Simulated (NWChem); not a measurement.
## Single-point calculation, with input and output: C2H6OSSi

C2H6OSSi, computed with M06-2X/cc-pVDZ, RKS, dispersion D3(0) (NWChem 7.3.0).

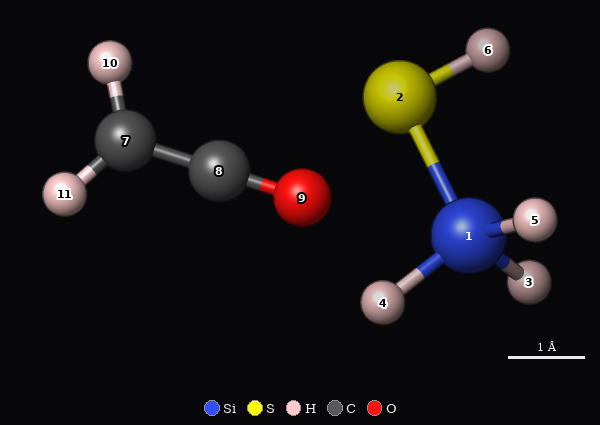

**Figure 1.** The structure (ball-and-stick view, seen at a tilt; atoms are numbered from 1 in the order of the input). Bond lengths as drawn: C–C 1.31 Å, C–H 1.08 Å, C–O 1.16 Å, H–S 1.34 Å, H–Si 1.48 Å and S–Si 2.14 Å.

**Input**
```
echo
start c2h6ossi
memory total 2200 mb

geometry units angstrom noautosym nocenter noautoz
Si   -0.176830   -0.252720   -0.428320
S     0.900270   -0.001920    1.400480
H    -1.636830   -0.063620   -0.233920
H     0.101570   -1.647620   -0.844820
H     0.292770    0.691880   -1.473420
H     0.519070    1.273980    1.579980
C     3.818190   -3.054640    0.545460
C     3.068240   -2.265740   -0.177950
O     2.404730   -1.567670   -0.817960
H     4.340950   -2.653250    1.400760
H     3.904830   -4.097230    0.278010
end

basis spherical bse
* library cc-pVDZ
end

dft
xc m06-2x
disp vdw 3
grid fine
convergence energy 1e-08
iterations 100
mulliken
print low
end

task dft
```

Machine: 1 thread of Intel Xeon (Sapphire Rapids), 16 GiB of memory available, shared host.

Run as:
```bash
nwchem c2h6ossi.nw > c2h6ossi.out
```

**Output**
```
============================== echo of input deck ==============================
echo
start c2h6ossi
memory total 2200 mb

geometry units angstrom noautosym nocenter noautoz
Si   -0.176830   -0.252720   -0.428320
S     0.900270   -0.001920    1.400480
H    -1.636830   -0.063620   -0.233920
H     0.101570   -1.647620   -0.844820
H     0.292770    0.691880   -1.473420
H     0.519070    1.273980    1.579980
C     3.818190   -3.054640    0.545460
C     3.068240   -2.265740   -0.177950
O     2.404730   -1.567670   -0.817960
H     4.340950   -2.653250    1.400760
H     3.904830   -4.097230    0.278010
end

basis spherical bse
* library cc-pVDZ
end

dft
xc m06-2x
disp vdw 3
grid fine
convergence energy 1e-08
iterations 100
mulliken
print low
end

task dft
================================================================================

             Northwest Computational Chemistry Package (NWChem) 7.3.0
             --------------------------------------------------------

           Job information
           ---------------

    nwchem branch   = 7.3.0
    use scalapack   = T
    input           = c2h6ossi.nw
    prefix          = c2h6ossi.
    data base       = ./c2h6ossi.db
    status          = startup
    nproc           =        1

           Memory information
           ------------------

    heap     =     72089594 doubles =      550.0 Mbytes
    stack    =     72089599 doubles =      550.0 Mbytes
    global   =    144179200 doubles =     1100.0 Mbytes (distinct from heap & stack)
    total    =    288358393 doubles =     2200.0 Mbytes
    verify   = yes
    hardfail = no

           Directory information
           ---------------------

  0 permanent = .
  0 scratch   = .

                                NWChem Input Module
                                -------------------

 Scaling coordinates for geometry "geometry" by  1.889725989
 (inverse scale =  0.529177249)

                             Geometry "geometry" -> ""
                             -------------------------

 Output coordinates in angstroms (scale by  1.889725989 to convert to a.u.)

  No.       Tag          Charge          X              Y              Z
 ---- ---------------- ---------- -------------- -------------- --------------
    1 Si                  14.0000    -0.17683000    -0.25272000    -0.42832000
    2 S                   16.0000     0.90027000    -0.00192000     1.40048000
    3 H                    1.0000    -1.63683000    -0.06362000    -0.23392000
    4 H                    1.0000     0.10157000    -1.64762000    -0.84482000
    5 H                    1.0000     0.29277000     0.69188000    -1.47342000
    6 H                    1.0000     0.51907000     1.27398000     1.57998000
    7 C                    6.0000     3.81819000    -3.05464000     0.54546000
    8 C                    6.0000     3.06824000    -2.26574000    -0.17795000
    9 O                    8.0000     2.40473000    -1.56767000    -0.81796000
   10 H                    1.0000     4.34095000    -2.65325000     1.40076000
   11 H                    1.0000     3.90483000    -4.09723000     0.27801000

      Atomic Mass
      -----------

      Si                27.976930
      S                 31.972070
      H                  1.007825
      C                 12.000000
      O                 15.994910

 Effective nuclear repulsion energy (a.u.)     254.5447049898

            Nuclear Dipole moment (a.u.)
            ----------------------------
        X                 Y               Z
 ---------------- ---------------- ----------------
   151.1922142368  -103.0435456231    24.1491296615

            XYZ format geometry
            -------------------
    11
 geometry
 Si                   -0.17683000    -0.25272000    -0.42832000
 S                     0.90027000    -0.00192000     1.40048000
 H                    -1.63683000    -0.06362000    -0.23392000
 H                     0.10157000    -1.64762000    -0.84482000
 H                     0.29277000     0.69188000    -1.47342000
 H                     0.51907000     1.27398000     1.57998000
 C                     3.81819000    -3.05464000     0.54546000
 C                     3.06824000    -2.26574000    -0.17795000
 O                     2.40473000    -1.56767000    -0.81796000
 H                     4.34095000    -2.65325000     1.40076000
 H                     3.90483000    -4.09723000     0.27801000

 ==============================================================================
                                internuclear distances
 ------------------------------------------------------------------------------
       center one      |      center two      | atomic units |  angstroms
 ------------------------------------------------------------------------------
    2 S                |   1 Si               |     4.03869  |     2.13718
    3 H                |   1 Si               |     2.80620  |     1.48497
    4 H                |   1 Si               |     2.80083  |     1.48214
    5 H                |   1 Si               |     2.80612  |     1.48493
    6 H                |   2 S                |     2.53917  |     1.34367
    8 C                |   7 C                |     2.46977  |     1.30695
    9 O                |   8 C                |     2.18520  |     1.15636
   10 H                |   7 C                |     2.04049  |     1.07978
   11 H                |   7 C                |     2.04058  |     1.07983
 ------------------------------------------------------------------------------
                         number of included internuclear distances:          9
 ==============================================================================

 ==============================================================================
                                 internuclear angles
 ------------------------------------------------------------------------------
        center 1       |       center 2       |       center 3       |  degrees
 ------------------------------------------------------------------------------
    2 S                |   1 Si               |   3 H                |   111.63
    2 S                |   1 Si               |   4 H                |   104.85
    2 S                |   1 Si               |   5 H                |   111.61
    3 H                |   1 Si               |   4 H                |   109.96
    3 H                |   1 Si               |   5 H                |   108.79
    4 H                |   1 Si               |   5 H                |   109.97
    1 Si               |   2 S                |   6 H                |    94.75
    8 C                |   7 C                |  10 H                |   119.46
    8 C                |   7 C                |  11 H                |   119.46
   10 H                |   7 C                |  11 H                |   121.08
    7 C                |   8 C                |   9 O                |   180.00
 ------------------------------------------------------------------------------
                            number of included internuclear angles:         11
 ==============================================================================

 Summary of "ao basis" -> "" (spherical)
 ------------------------------------------------------------------------------
       Tag                 Description            Shells   Functions and Types
 ---------------- ------------------------------  ------  ---------------------
 *                          cc-pVDZ                   on all atoms

                                 NWChem DFT Module
                                 -----------------

                      Basis "ao basis" -> "ao basis" (spherical)
                      -----
  [basis functions not shown]

 Summary of "ao basis" -> "ao basis" (spherical)
 ------------------------------------------------------------------------------
       Tag                 Description            Shells   Functions and Types
 ---------------- ------------------------------  ------  ---------------------
 Si                         cc-pVDZ                  8       18   4s3p1d
 S                          cc-pVDZ                  8       18   4s3p1d
 H                          cc-pVDZ                  3        5   2s1p
 C                          cc-pVDZ                  6       14   3s2p1d
 O                          cc-pVDZ                  6       14   3s2p1d

  Caching 1-el integrals
   Time after variat. SCF:      1.8

     ---------------------------------------------
      Total Density - Mulliken Population Analysis
     ---------------------------------------------

    Atom       Charge   Shell Charges
 -----------   ------   -------------------------------------------------------
    1 Si  14    13.60   2.00  2.01  0.77  0.48  6.00  1.28  0.87  0.19
    2 S   16    16.45   2.00  2.01  0.93  0.87  6.00  2.42  2.18  0.03
    3 H    1     1.07   0.70  0.36  0.01
    4 H    1     1.06   0.70  0.35  0.01
    5 H    1     1.06   0.69  0.36  0.01
    6 H    1     0.78   0.57  0.18  0.03
    7 C    6     6.46   2.00  0.72  0.42  2.15  1.15  0.03
    8 C    6     5.36   2.00  0.72  0.45  1.50  0.54  0.14
    9 O    8     8.47   2.00  0.88  0.89  2.94  1.74  0.02
   10 H    1     0.85   0.64  0.17  0.04
   11 H    1     0.85   0.64  0.17  0.04
   Time prior to 1st pass:      1.8

           Memory utilization after 1st SCF pass:
           Heap Space remaining (MW):       35.75            35751218
          Stack Space remaining (MW):       72.09            72088756

   convergence    iter        energy       DeltaE   RMS-Dens  Diis-err    time
 ---------------- ----- ----------------- --------- --------- ---------  ------
 d= 0,ls=0.0,diis     1   -842.5079924461 -1.10D+03  8.05D-03  6.36D-01     7.7
 d= 0,ls=0.0,diis     2   -842.5036457829  4.35D-03  4.40D-03  9.64D-01    13.1
 d= 0,ls=0.0,diis     3   -842.5905074233 -8.69D-02  1.21D-03  3.70D-02    19.2
 d= 0,ls=0.0,diis     4   -842.5935395846 -3.03D-03  5.50D-04  7.46D-03    25.2
 d= 0,ls=0.0,diis     5   -842.5944601058 -9.21D-04  1.09D-04  3.36D-04    31.3
  Resetting Diis
 d= 0,ls=0.0,diis     6   -842.5945067812 -4.67D-05  4.41D-05  2.09D-05    37.4
 d= 0,ls=0.0,diis     7   -842.5945113397 -4.56D-06  1.82D-05  2.37D-06    43.5
 d= 0,ls=0.0,diis     8   -842.5945116067 -2.67D-07  8.26D-06  1.74D-06    49.5
 d= 0,ls=0.0,diis     9   -842.5945118243 -2.18D-07  3.17D-06  2.28D-07    55.5
 d= 0,ls=0.0,diis    10   -842.5945118513 -2.70D-08  2.08D-06  4.16D-08    61.5
 d= 0,ls=0.0,diis    11   -842.5945118604 -9.04D-09  4.25D-07  3.23D-09    67.5

         Total DFT energy =     -842.594511860382
      One electron energy =    -1666.988593121989
           Coulomb energy =      637.991728282567
    Exchange-Corr. energy =      -68.142151409933
 Nuclear repulsion energy =      254.544704989786

    Dispersion correction =       -0.000200600812

 Numeric. integr. density =       56.000000668793

     Total iterative time =     65.7s

     ---------------------------------------------
      Total Density - Mulliken Population Analysis
     ---------------------------------------------

    Atom       Charge   Shell Charges
 -----------   ------   -------------------------------------------------------
    1 Si  14    13.74   2.00  2.03  0.78  0.42  6.01  1.50  0.75  0.25
    2 S   16    16.24   2.00  2.02  0.93  0.85  6.00  2.38  2.00  0.05
    3 H    1     1.05   0.72  0.32  0.01
    4 H    1     1.04   0.72  0.31  0.01
    5 H    1     1.05   0.72  0.32  0.01
    6 H    1     0.90   0.70  0.17  0.03
    7 C    6     6.18   2.01  0.63  0.34  2.15  1.02  0.04
    8 C    6     5.86   2.01  0.73  0.40  1.91  0.64  0.16
    9 O    8     8.12   2.01  0.86  0.87  2.80  1.56  0.02
   10 H    1     0.91   0.72  0.15  0.03
   11 H    1     0.91   0.73  0.15  0.03

     -------------------------------------------
      Total Density - Lowdin Population Analysis
     -------------------------------------------

    Atom       Charge   Shell Charges
 -----------   ------   -------------------------------------------------------
    1 Si  14    13.81   2.00  1.82  0.69  0.45  5.93  1.43  1.09  0.41
    2 S   16    16.02   2.00  1.79  0.97  0.79  5.95  2.29  2.15  0.07
    3 H    1     1.07   0.62  0.42  0.03
    4 H    1     1.06   0.62  0.41  0.03
    5 H    1     1.07   0.62  0.42  0.03
    6 H    1     1.00   0.60  0.31  0.09
    7 C    6     6.23   1.86  0.56  0.40  1.93  1.35  0.12
    8 C    6     5.98   1.86  0.64  0.38  1.70  0.98  0.41
    9 O    8     7.88   1.90  0.84  0.72  2.64  1.75  0.04
   10 H    1     0.94   0.59  0.26  0.09
   11 H    1     0.94   0.59  0.26  0.09

 Task  times  cpu:       67.5s     wall:       67.5s
 Total times  cpu:       67.5s     wall:       67.5s
```

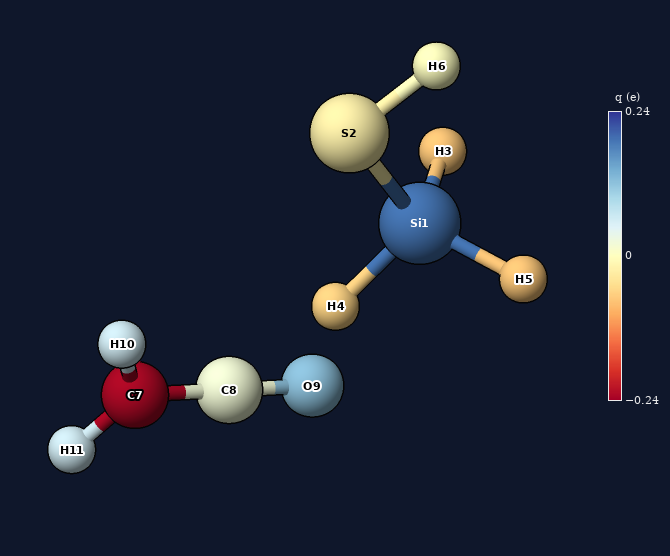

**Figure 2.** Löwdin charges, as the colour of each atom (ball-and-stick view, seen at a tilt; atoms are numbered from 1 in the order of the input). By element: Si +0.19, S −0.02, H −0.07 to +0.06, C −0.23 to +0.02 and O +0.12 e.

**Summary**

```csv
quantity,value
outcome,converged
total energy,−842.594512 hartree
dispersion energy,−0.000201 hartree
wall time,68 s
peak memory,0.12 GiB
```
